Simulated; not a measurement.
# As vacancy in GaAs: how the atoms around it move

An As vacancy in GaAs, a crystal with space group F4̄3m: charge state +2, in a supercell of 23 atoms whose total spin moment was set to 1 μB. The atoms were relaxed with r²SCAN.

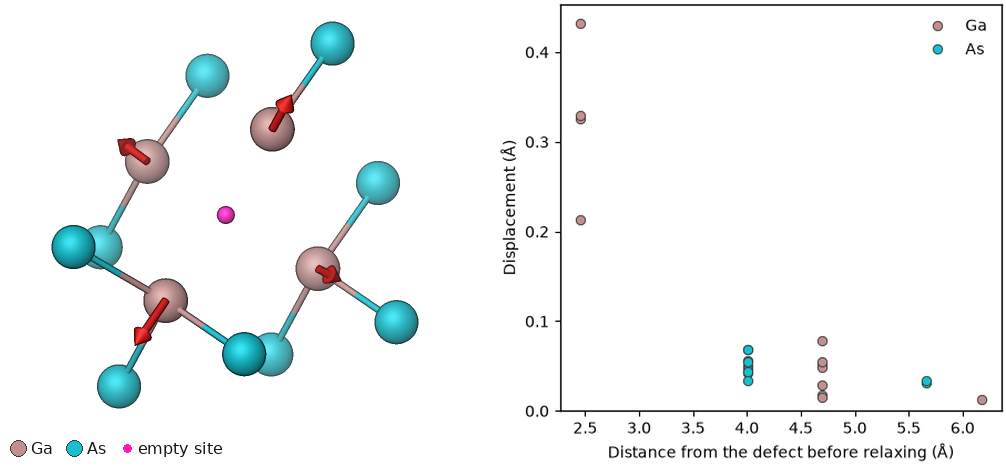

Left: the surroundings of the defect before relaxing, with arrows 3 times as long as the displacements. Right: how far each atom moves.

The nearest neighbours of the empty site are four Ga. Their distance from it grows from 2.45 to 2.78 Å on average. They don't all do so alike: afterwards they lie between 2.67 and 2.88 Å away. The largest displacement is 0.43 Å; beyond 4.0 Å, half the shortest distance between a defect and its periodic image, no atom moves by more than 0.08 Å.

Cost of the run (relaxation of atoms, r2SCAN, spin-polarised, Ga12As11, 23 atoms, charge +2, k-mesh 2×2×2, cutoff 500 eV): 9.1 min of wall time on 4 threads of Arm Neoverse V1, shared host.
